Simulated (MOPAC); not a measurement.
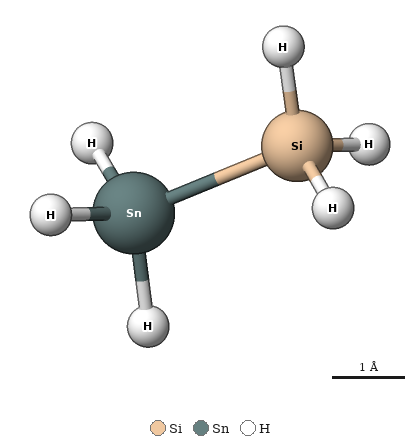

Figure 1. The structure as given in the input (ball-and-stick view, seen at a tilt). Sticks mark near contacts.

# Frequency calculation of SnSiH₆ (part 1 of 2)

System: SnSiH₆.
Method: PM6-D3, closed shell, dispersion D3 (MOPAC 23.2.5).

The geometry was optimised with PM6-D3.

**Input file (h6sisn.mop)**
```
PM6-D3 FORCE THERMO AUX(PRECISION=6) T=10M THREADS=1
H6SiSn

Si -0.650464 1 0.130386 1 -1.202734 1
Sn 0.618857 1 -0.113004 1 1.096583 1
H -2.104681 1 0.371530 1 -0.953229 1
H -0.489162 1 -1.122293 1 -2.002709 1
H -0.085541 1 1.281634 1 -1.971275 1
H 0.438988 1 1.306084 1 2.023896 1
H 2.280562 1 -0.381719 1 0.827348 1
H -0.009039 1 -1.426901 1 1.982822 1
```

Hardware: 1 thread of Arm Neoverse N1, 98 GiB of memory available, shared host.

Run as:
```bash
mopac h6sisn.mop
```

**The program's output**
```
MOPAC v23.2.5
PM6-D3 CALCULATION RESULTS

 *  PM6-D3     - CORRECT DISPERSION USING D3 METHOD
 *  FORCE      - FORCE CALCULATION SPECIFIED
 *  THREADS=1  - MULTI-THREADING NOT USED
 *  AUX        - OUTPUT AUXILIARY INFORMATION
 *  THERMO     - THERMODYNAMIC QUANTITIES TO BE CALCULATED
PM6-D3 FORCE THERMO AUX(PRECISION=6) T=10M THREADS=1
 H6SiSn

   ATOM   CHEMICAL          X               Y               Z
  NUMBER   SYMBOL      (ANGSTROMS)     (ANGSTROMS)     (ANGSTROMS)

     1      Si         -0.65046400  *   0.13038600  *  -1.20273400  *
     2      Sn          0.61885700  *  -0.11300400  *   1.09658300  *
     3       H         -2.10468100  *   0.37153000  *  -0.95322900  *
     4       H         -0.48916200  *  -1.12229300  *  -2.00270900  *
     5       H         -0.08554100  *   1.28163400  *  -1.97127500  *
     6       H          0.43898800  *   1.30608400  *   2.02389600  *
     7       H          2.28056200  *  -0.38171900  *   0.82734800  *
     8       H         -0.00903900  *  -1.42690100  *   1.98282200  *

          CARTESIAN COORDINATES

    NO.       ATOM           X           Y           Z

     1        Si         -0.6505      0.1304     -1.2027
     2        Sn          0.6189     -0.1130      1.0966
     3         H         -2.1047      0.3715     -0.9532
     4         H         -0.4892     -1.1223     -2.0027
     5         H         -0.0855      1.2816     -1.9713
     6         H          0.4390      1.3061      2.0239
     7         H          2.2806     -0.3817      0.8273
     8         H         -0.0090     -1.4269      1.9828

           Empirical Formula: H6 Si Sn  =     8 atoms

      MOLECULAR POINT GROUP   :   C3v

      RHF CALCULATION, NO. OF DOUBLY OCCUPIED LEVELS = 7

          HEAT OF FORMATION =      44.240470 KCALS/MOLE

          CARTESIAN COORDINATE DERIVATIVES

   NUMBER  ATOM         X            Y            Z

     1      Si      0.006506    -0.018089    -0.003708
     2      Sn      0.005135     0.010257     0.008881
     3       H     -0.002327     0.001954    -0.009049
     4       H      0.003791    -0.004111     0.007913
     5       H     -0.006769     0.005890    -0.005847
     6       H     -0.000974     0.001877    -0.001313
     7       H     -0.018639     0.017667     0.009855
     8       H      0.013278    -0.015444    -0.006730

 DIPOLE           X         Y         Z       TOTAL
 POINT-CHG.     0.250     0.000     0.000     0.250
 HYBRID         0.156    -0.000     0.000     0.156
 SUM            0.406     0.000     0.000     0.406

          GRADIENT NORM =   0.04600

          MOLECULAR WEIGHT =  152.82

          ROTATIONAL CONSTANTS IN CM(-1)

          A =    1.22859853   B =    0.08901220   C =    0.08901122

           PRINCIPAL MOMENTS OF INERTIA IN UNITS OF 10**(-40)*GRAM-CM**2

          A =       22.7843   B =      314.4822   C =      314.4856

          ORIENTATION OF MOLECULE IN FORCE CALCULATION

    NO.       ATOM         X         Y         Z

     1         Si      -2.1024    0.0000    0.0000
     2         Sn       0.5352    0.0000    0.0000
     3          H      -2.6070    1.4073    0.0000
     4          H      -2.6066   -0.7039    1.2188
     5          H      -2.6068   -0.7035   -1.2189
     6          H       1.1261    0.8053   -1.3815
     7          H       1.1250   -1.5994   -0.0069
     8          H       1.1269    0.7929    1.3883

    FIRST DERIVATIVES WILL BE USED IN THE CALCULATION OF SECOND DERIVATIVES

          ESTIMATED TIME TO COMPLETE CALCULATION =        0.38 SECONDS

    FOR POINT-GROUP C3v  THERE ARE   6 UNIQUE SYMMETRY FUNCTIONS.

 STEP:   1 TIME =     0.01 SECS, INTEGRAL =      0.01 TIME LEFT:    599.98
 STEP:   2 TIME =     0.01 SECS, INTEGRAL =      0.02 TIME LEFT:    599.98
 STEP:   3 TIME =     0.00 SECS, INTEGRAL =      0.02 TIME LEFT:    599.98
 STEP:   4 TIME =     0.01 SECS, INTEGRAL =      0.02 TIME LEFT:    599.97
 STEP:   5 TIME =     0.01 SECS, INTEGRAL =      0.03 TIME LEFT:    599.96
 STEP:   6 TIME =     0.00 SECS, INTEGRAL =      0.03 TIME LEFT:    599.96
 STEP:   7 TIME =     0.01 SECS, INTEGRAL =      0.04 TIME LEFT:    599.95
 STEP:   8 TIME =     0.01 SECS, INTEGRAL =      0.05 TIME LEFT:    599.95
 STEP:   9 TIME =     0.00 SECS, INTEGRAL =      0.05 TIME LEFT:    599.95
 STEP:  10                       INTEGRAL =      0.05 TIME LEFT:    599.95
 STEP:  11                       INTEGRAL =      0.05 TIME LEFT:    599.95
 STEP:  12                       INTEGRAL =      0.05 TIME LEFT:    599.95
 STEP:  13                       INTEGRAL =      0.05 TIME LEFT:    599.95
 STEP:  14                       INTEGRAL =      0.05 TIME LEFT:    599.95
 STEP:  15                       INTEGRAL =      0.05 TIME LEFT:    599.95
 STEP:  16 TIME =     0.01 SECS, INTEGRAL =      0.05 TIME LEFT:    599.94
 STEP:  17 TIME =     0.01 SECS, INTEGRAL =      0.06 TIME LEFT:    599.93
 STEP:  18 TIME =     0.00 SECS, INTEGRAL =      0.06 TIME LEFT:    599.93
 STEP:  19                       INTEGRAL =      0.06 TIME LEFT:    599.93
 STEP:  20                       INTEGRAL =      0.06 TIME LEFT:    599.93
 STEP:  21                       INTEGRAL =      0.06 TIME LEFT:    599.93
 STEP:  22                       INTEGRAL =      0.06 TIME LEFT:    599.93
 STEP:  23                       INTEGRAL =      0.06 TIME LEFT:    599.93
 STEP:  24                       INTEGRAL =      0.06 TIME LEFT:    599.93

(To convert to Hartree/Bohr^2, multiply by (10^(-21) x N x a0^2)/(4.184 x 627.51) =  0.0642)

           FORCE MATRIX IN MILLIDYNES/ANGSTROM

                 Si  1      Sn  2       H  3       H  4       H  5       H  6
 ------------------------------------------------------------------------------
    Si    1   6.542734
    Sn    2   1.678212   7.763951
     H    3   2.435208   0.120925   2.518873
     H    4   2.435920   0.120437   0.191902   2.518873
     H    5   2.435918   0.120111   0.192110   0.191902   2.518873
     H    6   0.104409   3.331764   0.012018   0.034312   0.011763   3.438043
     H    7   0.104143   3.332101   0.034039   0.011890   0.011888   0.152656
     H    8   0.104204   3.331833   0.011890   0.011888   0.034039   0.152839

                  H  7       H  8
 ------------------------------
     H    7   3.438043
     H    8   0.152656   3.438043

          HEAT OF FORMATION =      44.240470 KCALS/MOLE

          ZERO POINT ENERGY      29.342 KCAL/MOL

         NOTE: SYSTEM IS NOT A GROUND STATE, THEREFORE ZERO POINT
         ENERGY IS NOT MEANINGFULL. ZERO POINT ENERGY PRINTED
         DOES NOT INCLUDE THE  1 IMAGINARY FREQUENCIES

           NORMAL COORDINATE ANALYSIS (Total motion = 1 Angstrom)

   Root No.       1         2         3         4         5         6         7         8

                 1 A2      1 A1      1 E       1 E       2 E       2 E       2 A1      3 E

                 -36.7     355.7     357.0     357.0     537.1     537.1     660.1     786.2

           1   -0.0000    0.2205    0.0000   -0.0000   -0.0000    0.0000   -0.0089    0.0000
           2    0.0000   -0.0000   -0.0005    0.0010    0.0078   -0.0242    0.0000   -0.0021
           3   -0.0000    0.0000   -0.0010   -0.0005    0.0240    0.0079   -0.0000   -0.0022
           4    0.0000   -0.0574   -0.0000    0.0000    0.0000   -0.0000   -0.0058    0.0000
           5   -0.0000   -0.0000    0.0021   -0.0041   -0.0016    0.0051   -0.0000   -0.0027
           6    0.0000   -0.0000    0.0040    0.0021   -0.0051   -0.0017   -0.0000   -0.0027
           7   -0.0000    0.2212   -0.0641    0.1253   -0.0928    0.2863    0.0344    0.0200
           8   -0.0000   -0.0008   -0.0243    0.0475   -0.0267    0.0824    0.0099    0.0052
           9    0.1773   -0.0000   -0.0484   -0.0256   -0.0846   -0.0278   -0.0002   -0.0007
          10   -0.0000    0.2212   -0.0747   -0.1191   -0.1997   -0.2242    0.0344    0.0076
          11   -0.1535    0.0004   -0.0256    0.0484   -0.0286    0.0841   -0.0048   -0.0017
          12   -0.0887   -0.0007   -0.0475   -0.0242   -0.0829   -0.0259    0.0087    0.0013
          13    0.0000    0.2212    0.1388   -0.0062    0.2925   -0.0622    0.0344   -0.0277
          14    0.1535    0.0004   -0.0242    0.0492   -0.0262    0.0849   -0.0051    0.0034
          15   -0.0886    0.0007   -0.0468   -0.0256   -0.0821   -0.0284   -0.0085    0.0063
          16    0.0000   -0.0141   -0.1508   -0.2406    0.0804    0.0903    0.2755   -0.0487
          17   -0.1351   -0.0068   -0.0653    0.1041    0.0388   -0.0635   -0.0495    0.3515
          18   -0.0780    0.0117   -0.1013   -0.0414    0.0548   -0.0003    0.0852    0.1830
          19   -0.0000   -0.0141   -0.1295    0.2531    0.0374   -0.1154    0.2755   -0.1279
          20   -0.0000    0.0135   -0.0473    0.0925    0.0131   -0.0403    0.0985   -0.0455
          21    0.1560    0.0000   -0.1128   -0.0597    0.0778    0.0256    0.0002    0.2929
          22   -0.0000   -0.0141    0.2804   -0.0125   -0.1179    0.0250    0.2755    0.1766
          23    0.1351   -0.0067   -0.0464    0.1142    0.0059   -0.0743   -0.0490    0.0578
          24   -0.0780   -0.0117   -0.0915   -0.0606    0.0441    0.0328   -0.0854   -0.1058

   Root No.       9        10        11        12        13        14        15        16

                 3 E       3 A1      4 E       4 E       4 A1      5 E       5 E       5 A1

                 786.2     866.1     899.2     899.2    2056.7    2095.0    2095.0    2408.0

           1   -0.0000   -0.0278    0.0000    0.0000    0.0112    0.0000    0.0000   -0.0000
           2   -0.0022   -0.0000   -0.0193    0.0064   -0.0000   -0.0240    0.0063   -0.0000
           3    0.0021    0.0000   -0.0063   -0.0194    0.0000   -0.0062   -0.0241   -0.0000
           4   -0.0000    0.0008    0.0000    0.0000   -0.0001    0.0000    0.0000    0.0027
           5   -0.0027    0.0000   -0.0001    0.0000    0.0000   -0.0000    0.0000    0.0000
           6    0.0026   -0.0000   -0.0000   -0.0001   -0.0000   -0.0000   -0.0000    0.0000
           7    0.0204    0.2642   -0.1383    0.0455   -0.1034   -0.1666    0.0435    0.0019
           8    0.0053    0.0993   -0.0610    0.0201    0.3061    0.4574   -0.1194   -0.0039
           9    0.0006    0.0000    0.1383    0.4262    0.0000   -0.0023   -0.0088   -0.0007
          10   -0.0275    0.2642    0.0300   -0.1434   -0.1034    0.0458   -0.1666    0.0019
          11    0.0034   -0.0497    0.3706    0.1117   -0.1531    0.0553   -0.2308    0.0025
          12   -0.0063    0.0860    0.2293   -0.0085    0.2651   -0.1133    0.3949   -0.0031
          13    0.0072    0.2642    0.1083    0.0979   -0.1034    0.1208    0.1231    0.0019
          14   -0.0017   -0.0496    0.2336   -0.3106   -0.1531    0.1602    0.1745    0.0014
          15   -0.0012   -0.0860   -0.1900    0.1295   -0.2651    0.2905    0.2895    0.0037
          16    0.1758   -0.0391    0.0008   -0.0038    0.0032   -0.0000    0.0002   -0.1085
          17    0.0637    0.0072    0.0061    0.0022   -0.0028   -0.0001    0.0003   -0.1554
          18    0.1089   -0.0124    0.0039   -0.0007    0.0049    0.0001   -0.0005    0.2677
          19   -0.1300   -0.0391   -0.0037    0.0012    0.0032    0.0002   -0.0000   -0.1085
          20   -0.0462   -0.0143   -0.0016    0.0005    0.0056   -0.0006    0.0001    0.3096
          21   -0.2879   -0.0000    0.0023    0.0071    0.0000    0.0000   -0.0000    0.0008
          22   -0.0457   -0.0391    0.0029    0.0026    0.0032   -0.0001   -0.0001   -0.1085
          23    0.3525    0.0071    0.0036   -0.0054   -0.0028   -0.0002   -0.0002   -0.1541
          24   -0.1847    0.0124   -0.0036    0.0018   -0.0049   -0.0004   -0.0004   -0.2685

   Root No.      17        18

                 6 E       6 E

                2414.7    2414.7

           1    0.0000    0.0000
           2    0.0001   -0.0002
           3   -0.0002   -0.0001
           4    0.0000    0.0000
           5    0.0017   -0.0058
           6   -0.0057   -0.0017
           7   -0.0001    0.0005
           8   -0.0001    0.0006
           9    0.0004    0.0001
          10    0.0005   -0.0001
          11   -0.0002    0.0004
          12    0.0005    0.0000
          13   -0.0004   -0.0004
          14    0.0000    0.0004
          15    0.0005    0.0002
          16   -0.1737    0.0426
          17   -0.2340    0.0499
          18    0.4013   -0.1027
          19    0.0504   -0.1737
          20   -0.1348    0.4644
          21   -0.0080   -0.0024
          22    0.1233    0.1311
          23    0.1700    0.1702
          24    0.2825    0.3064

           MASS-WEIGHTED COORDINATE ANALYSIS (NORMAL COORDINATES)

   Root No.       1         2         3         4         5         6         7         8

                 1 A2      1 A1      1 E       1 E       2 E       2 E       2 A1      3 E

                 -36.7     355.7     357.0     357.0     537.1     537.1     660.1     786.2

           1   -0.0000    0.8463    0.0000    0.0000   -0.0000    0.0000   -0.0905    0.0000
           2    0.0000   -0.0000   -0.0055    0.0113    0.0897   -0.2746    0.0000   -0.0198
           3   -0.0000    0.0000   -0.0113   -0.0055    0.2746    0.0897   -0.0000   -0.0205
           4    0.0000   -0.4533   -0.0000    0.0000    0.0000   -0.0000   -0.1218    0.0000
           5   -0.0000   -0.0000    0.0510   -0.0983   -0.0389    0.1190   -0.0000   -0.0514
           6    0.0000   -0.0000    0.0983    0.0510   -0.1190   -0.0389   -0.0000   -0.0522
           7   -0.0000    0.1609   -0.1442    0.2768   -0.2017    0.6162    0.0667    0.0358
           8   -0.0000   -0.0006   -0.0546    0.1050   -0.0581    0.1773    0.0192    0.0093
           9    0.4334   -0.0000   -0.1087   -0.0566   -0.1834   -0.0600   -0.0004   -0.0012
          10   -0.0000    0.1609   -0.1676   -0.2633   -0.4328   -0.4828    0.0667    0.0136
          11   -0.3753    0.0003   -0.0577    0.1069   -0.0622    0.1810   -0.0092   -0.0031
          12   -0.2167   -0.0005   -0.1067   -0.0535   -0.1797   -0.0559    0.0168    0.0023
          13    0.0000    0.1609    0.3118   -0.0135    0.6345   -0.1334    0.0667   -0.0495
          14    0.3753    0.0003   -0.0545    0.1086   -0.0569    0.1827   -0.0099    0.0061
          15   -0.2167    0.0005   -0.1050   -0.0567   -0.1780   -0.0612   -0.0164    0.0113
          16    0.0000   -0.0102   -0.3384   -0.5319    0.1744    0.1945    0.5334   -0.0872
          17   -0.3303   -0.0049   -0.1470    0.2299    0.0841   -0.1366   -0.0957    0.6286
          18   -0.1907    0.0085   -0.2276   -0.0916    0.1188   -0.0005    0.1649    0.3272
          19   -0.0000   -0.0102   -0.2914    0.5590    0.0813   -0.2483    0.5334   -0.2287
          20   -0.0000    0.0098   -0.1065    0.2042    0.0284   -0.0866    0.1907   -0.0813
          21    0.3815    0.0000   -0.2533   -0.1320    0.1688    0.0553    0.0005    0.5240
          22   -0.0000   -0.0102    0.6298   -0.0271   -0.2557    0.0537    0.5334    0.3159
          23    0.3304   -0.0049   -0.1044    0.2521    0.0129   -0.1599   -0.0949    0.1032
          24   -0.1907   -0.0085   -0.2054   -0.1341    0.0955    0.0707   -0.1653   -0.1892

   Root No.       9        10        11        12        13        14        15        16

                 3 E       3 A1      4 E       4 E       4 A1      5 E       5 E       5 A1

                 786.2     866.1     899.2     899.2    2056.7    2095.0    2095.0    2408.0

           1   -0.0000   -0.2843    0.0000    0.0000    0.1047    0.0000    0.0000   -0.0000
           2   -0.0205   -0.0000   -0.1731    0.0565   -0.0000   -0.2010    0.0523   -0.0001
           3    0.0199    0.0000   -0.0565   -0.1731    0.0000   -0.0523   -0.2010   -0.0000
           4   -0.0000    0.0175    0.0000    0.0000   -0.0017    0.0000    0.0000    0.0518
           5   -0.0522    0.0000   -0.0021    0.0007    0.0000   -0.0005    0.0001    0.0000
           6    0.0514   -0.0000   -0.0007   -0.0021   -0.0000   -0.0001   -0.0006    0.0000
           7    0.0364    0.5125   -0.2348    0.0766   -0.1836   -0.2645    0.0688    0.0033
           8    0.0094    0.1926   -0.1036    0.0338    0.5439    0.7262   -0.1889   -0.0069
           9    0.0010    0.0001    0.2344    0.7187    0.0000   -0.0036   -0.0140   -0.0012
          10   -0.0493    0.5125    0.0511   -0.2417   -0.1836    0.0726   -0.2634    0.0033
          11    0.0060   -0.0964    0.6292    0.1887   -0.2720    0.0877   -0.3650    0.0044
          12   -0.0113    0.1668    0.3894   -0.0142    0.4710   -0.1797    0.6245   -0.0054
          13    0.0128    0.5125    0.1838    0.1651   -0.1836    0.1918    0.1946    0.0033
          14   -0.0031   -0.0962    0.3970   -0.5234   -0.2719    0.2544    0.2760    0.0024
          15   -0.0021   -0.1668   -0.3228    0.2181   -0.4710    0.4613    0.4578    0.0065
          16    0.3144   -0.0758    0.0014   -0.0065    0.0056   -0.0001    0.0003   -0.1907
          17    0.1141    0.0140    0.0103    0.0037   -0.0050   -0.0001    0.0004   -0.2732
          18    0.1949   -0.0240    0.0067   -0.0012    0.0086    0.0002   -0.0008    0.4705
          19   -0.2327   -0.0758   -0.0063    0.0021    0.0056    0.0003   -0.0001   -0.1907
          20   -0.0827   -0.0278   -0.0028    0.0009    0.0100   -0.0009    0.0002    0.5441
          21   -0.5150   -0.0001    0.0039    0.0119    0.0000    0.0000   -0.0000    0.0014
          22   -0.0817   -0.0758    0.0049    0.0044    0.0056   -0.0002   -0.0002   -0.1907
          23    0.6306    0.0138    0.0062   -0.0091   -0.0050   -0.0003   -0.0003   -0.2709
          24   -0.3305    0.0241   -0.0061    0.0030   -0.0087   -0.0006   -0.0006   -0.4719

   Root No.      17        18

                 6 E       6 E

                2414.7    2414.7
```

Timing: the MOPAC run behind this (8 atoms in its input) took 0.1 s on one thread of Arm Neoverse N1. The machine was shared with other jobs, which can slow a run.
